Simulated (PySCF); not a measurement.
**CHO2 (SMILES [O]C=O) at 5 levels**

Aim: a comparison of 5 runs (UHF/3-21G, UB3LYP/6-31G*, UPBE0/def2-SVP, UMP2/pcseg-2, UCCSD(T)/6-311+G**) of CHO2. The job is set up through a Python script.

Program for the calculation: PySCF 2.14.0.

### 1 The structure to begin with

CHO2: 4 atoms, total charge 0, spin state doublet. As SMILES, `[O]C=O`. Geometry: relaxed at PBE0-D4/def2-TZVP.

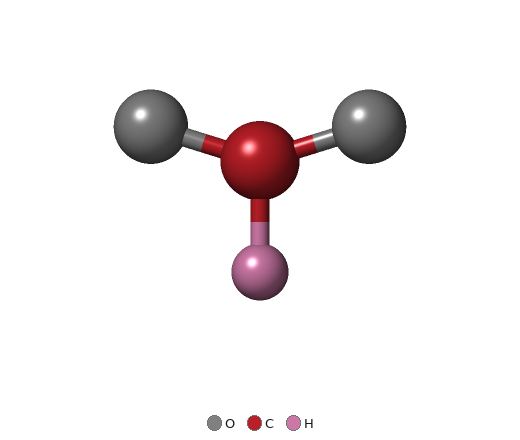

The structure, seen from a chosen angle (oxygen grey, carbon red, hydrogen pink).

### 2 Energy and gradient at UHF/3-21G (run 1)

Input file input.py:

```python
# [O]C=O
from pyscf import gto

mol = gto.M(
    atom='''
O     -1.139100     0.040200     0.481900
C     -0.004500    -0.097700     0.071000
O      1.014500    -0.755200     0.138000
H      0.184800     0.752600    -0.711300
''',
    max_memory=1860,
    verbose=4,
    basis='3-21g',
    spin=1,
)

myscf = mol.UHF()
myscf.conv_tol = 1e-10
myscf.kernel()
if not myscf.converged:
    myscf = myscf.newton().run(myscf.mo_coeff, myscf.mo_occ)

e_tot = myscf.e_tot
print(f'total energy: {e_tot:.8f} hartree')
grad = myscf.nuc_grad_method().kernel()
myscf.analyze()
```

Started as:

```sh
OMP_NUM_THREADS=1 python input.py
```

Standard output:

```text
PySCF version 2.14.0

[... 117 lines left out ...]
Total Energy =                        -187.013848393727926
[... 2 lines left out ...]
Two-electron Energy =                  131.455698364677659
[... 5 lines left out ...]
MO #1   energy= -20.5422666064766  | -20.5235424390766  occ= 1 | 1
[... 3 lines left out ...]
MO #29  energy= 3.5287352366096    | 3.5554532537207    occ= 0 | 0
[... 51 lines left out ...]
Dipole moment(X, Y, Z, Debye):  0.31039,  1.39562, -1.28369
```

Run time: 1.9 s. Hardware: 1 thread of Intel Xeon Platinum 8259CL at 2.50GHz (Skylake/Cascade Lake), shared host; peak memory 0.12 GiB.

### 3 Energy and forces at UB3LYP/6-31G(d) (spherical functions) (run 2)

Input file job.py:

```python
from pyscf import gto, dft

mol = gto.Mole()
mol.atom = '''
O       -1.139100       0.040200       0.481900
C       -0.004500      -0.097700       0.071000
O        1.014500      -0.755200       0.138000
H        0.184800       0.752600      -0.711300
'''
mol.basis = '6-31g*'
mol.max_memory = 1860
mol.charge = 0
mol.verbose = 4
mol.spin = 1
mol.build()

calc0 = dft.UKS(mol)
calc0.xc = 'b3lyp'
calc0.conv_tol = 1e-10
calc0.grids.level = 5
calc0.kernel()
if not calc0.converged:
    calc0 = calc0.newton().run(calc0.mo_coeff, calc0.mo_occ)

energy = calc0.e_tot
print(f'total energy: {energy:.8f} hartree')
grad = calc0.nuc_grad_method().kernel()
calc0.analyze()
```

Started as:

```sh
OMP_NUM_THREADS=1 python job.py
```

Standard output:

```text
PySCF version 2.14.0

[... 53 lines left out ...]
WARN: HOMO -0.310632652793051 >= LUMO -0.310632652793054
[... 60 lines left out ...]
Total Energy =                        -189.073278156152014
[... 2 lines left out ...]
Two-electron Energy =                  131.393319834611333
[... 5 lines left out ...]
MO #1   energy= -19.215928739672   | -19.2056296100807  occ= 1 | 1
[... 3 lines left out ...]
MO #44  energy= 3.03756913730296   | 3.04992281089734   occ= 0 | 0
[... 66 lines left out ...]
Dipole moment(X, Y, Z, Debye):  0.24176,  1.08454, -0.99783
```

It took 25 s on 1 thread of Intel Xeon Platinum 8259CL at 2.50GHz (Skylake/Cascade Lake), shared host; peak memory 0.48 GiB.

Runs 3 to 4 aren't shown in full; the table further down has their settings and results.

### 4 The energy at UCCSD(T)/6-311+G(d,p) (run 5)

Input file job.py:

```python
from pyscf import gto, cc

mol = gto.M(
    atom='O -1.139100 0.040200 0.481900; C -0.004500 -0.097700 0.071000; O 1.014500 -0.755200 0.138000; H 0.184800 0.752600 -0.711300',
    verbose=4,
    charge=0,
    basis='6-311+g**',
    spin=1,
    max_memory=1860,
)

mf = mol.UHF()
mf.conv_tol = 1e-10
mf.kernel()
if not mf.converged:
    mf = mf.newton().run(mf.mo_coeff, mf.mo_occ)

mycc = cc.CCSD(mf, frozen=3)
mycc.kernel()
e_t = mycc.ccsd_t()
e_tot = mycc.e_tot + e_t
print('E(%s) = %.9f' % ('CCSD(T)', e_tot))
dip = mf.dip_moment()
pop, q = mf.mulliken_pop()
```

Started as:

```sh
OMP_NUM_THREADS=1 python job.py
```

Standard output:

```text
PySCF version 2.14.0

[... 112 lines left out ...]
converged SCF energy = -188.138442054857  <S^2> = 0.78871489  2S+1 = 2.0383473
[... 12 lines left out ...]
Init t2, MP2 energy = -0.539419669325411
[... 18 lines left out ...]
UCCSD converged
[... 3 lines left out ...]
Dipole moment(X, Y, Z, Debye):  0.31009,  1.39449, -1.28262
[... 10 lines left out ...]
charge of  3H =      0.22758  (     0.59293      0.17949 )
```

It took 65 s on 1 thread of Intel Xeon Platinum 8259CL at 2.50GHz (Skylake/Cascade Lake), shared host; peak memory 1.1 GiB.

### 5 All runs side by side

```
run                                level  integration grid  frozen core orbitals  energy (Eh)  dipole moment (D) of the reference  HOMO energy (eV)  LUMO energy (eV)  wall time
  1                            UHF/3-21G                 –                     –  -187.013848                                1.92            -10.94             -1.05      1.9 s
  2  UB3LYP/6-31G* (spherical functions)                 5                     –  -189.073278                                1.49             -8.57             -5.46       25 s
  3                       UPBE0/def2-SVP                 5                     –  -188.733829                                1.58             -8.91             -5.27       20 s
  4                         UMP2/pcseg-2                 –                     3  -188.769250                                1.87            -11.43             -1.50       51 s
  5                   UCCSD(T)/6-311+G**                 –                     3  -188.701153                                1.92            -11.45             -1.59       65 s
```

### 6 What came out

```
                                                         quantity          value
                                              run 5: total energy  -188.70115 Eh
                      run 5: dipole moment (Hartree–Fock density)         1.92 D
run 5: HOMO energy (Hartree–Fock orbitals) (highest over α and β)      -11.45 eV
 run 5: LUMO energy (Hartree–Fock orbitals) (lowest over α and β)       -1.59 eV
               run 5: correlation energy (3 core orbitals frozen)     -562.7 mEh
                                            run 5: (T) correction     -25.81 mEh
                         run 5: ⟨S²⟩ of the reference determinant          0.789
                                             run 5: T1 diagnostic          0.025
```

**Reading.** Over runs 1, 2, 3 the dipole moment (its size) runs from 1.49 D (UB3LYP/6-31G*) to 1.92 D (UHF/3-21G). The two ends differ in method and basis. Totals of different functionals can't be ranked against each other. All runs together took 2.7 min, the longest 65 s.
